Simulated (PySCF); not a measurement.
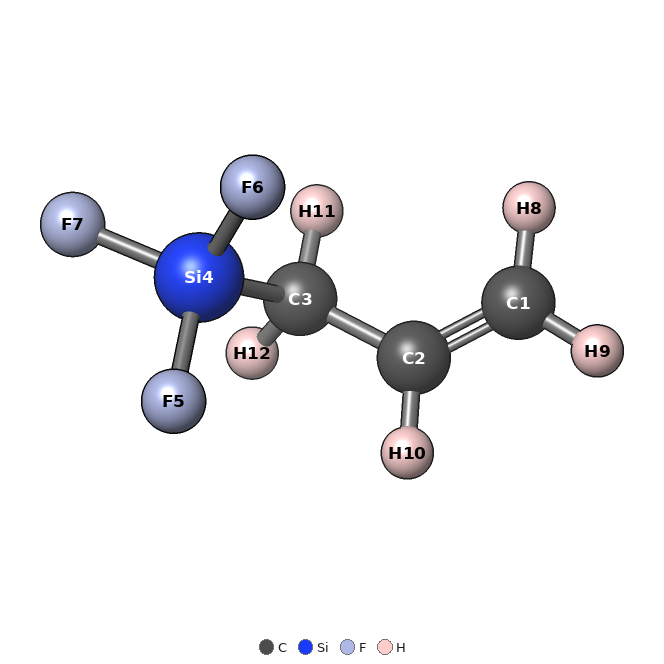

Computed geometry: PBE0-D3(BJ)/def2-SVP optimisation. No frequency run is at hand to confirm it as a minimum. Properties computed with B3LYP/cc-pVTZ indirect spin-spin coupling, non-relativistic, gas phase (PySCF 2.14.0). Isotopes: 13C, 19F, 1H, 29Si.

Give the spin–spin coupling constants of these pairs, with the number of bonds between them: Si4/F6, Si4/F5, C3/F5, Si4/H11, F5/F7, F6/F7, C1/Si4.

| pair | bonds apart | J (Hz) |
| --- | --- | --- |
| Si4, F6 | 1 | 369.8 |
| Si4, F5 | 1 | 372.8 |
| C3, F5 | 2 | 9.4 |
| Si4, H11 | 2 | 10.8 |
| F5, F7 | 2 | −128.2 |
| F6, F7 | 2 | −135.0 |
| C1, Si4 | 3 | −4.7 |

Density functionals are unreliable for couplings to fluorine, so those rows may be far off.

Cost: the B3LYP/cc-pVTZ indirect spin-spin coupling run behind this (12 atoms in its input) took 80 s (wall time) on one thread of Arm Neoverse V2, with a peak memory of 1.1 GiB. The host was shared with other jobs, which can slow a run.
